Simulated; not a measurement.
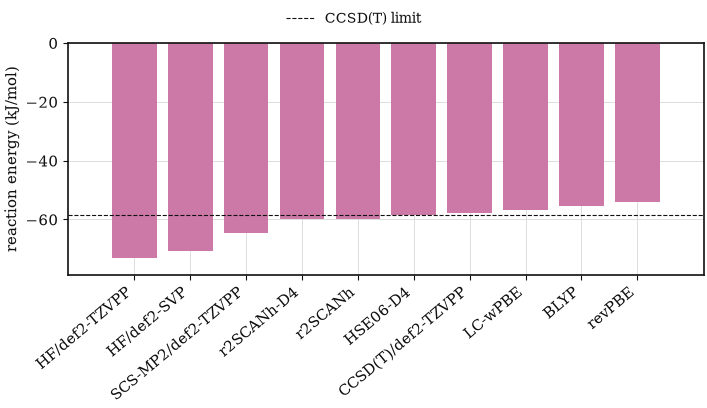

Electronic reaction energy of CH₆BClGe (C[B](Cl)[GeH3]) + SiH₄S ([SiH3]S) → GeSiH₆S ([SiH3][S][GeH3]) + CH₄BCl (CBCl) (SMILES in brackets) at several levels (functionals in def2-TZVPP unless a basis is named), isolated molecules at PBE0-D4 triple-zeta geometries, minima by their frequencies, no zero-point or thermal terms. The line is frozen-core CCSD(T) at the basis limit (MP2 extrapolated from triple and quadruple zeta, plus CCSD(T) less MP2 in a smaller set). No dispersion term is added to r2SCANh, LC-wPBE, BLYP and revPBE. The distance of HF/def2-SVP, SCS-MP2/def2-TZVPP and CCSD(T)/def2-TZVPP to the limit includes basis error.

**What range do the values span, the line included?**

From −73.1 kJ/mol (HF/def2-TZVPP) to −53.9 kJ/mol (revPBE).

**Which level comes closest to the line (CCSD(T) limit), and which misses most?**

Closest HSE06-D4 (−58.5 kJ/mol), against −58.4 kJ/mol; farthest HF/def2-TZVPP (−73.1 kJ/mol).

Caveats: no scalar relativity up to krypton; outer-core shells are correlated without core-valence functions, which makes the correlated values less sure.
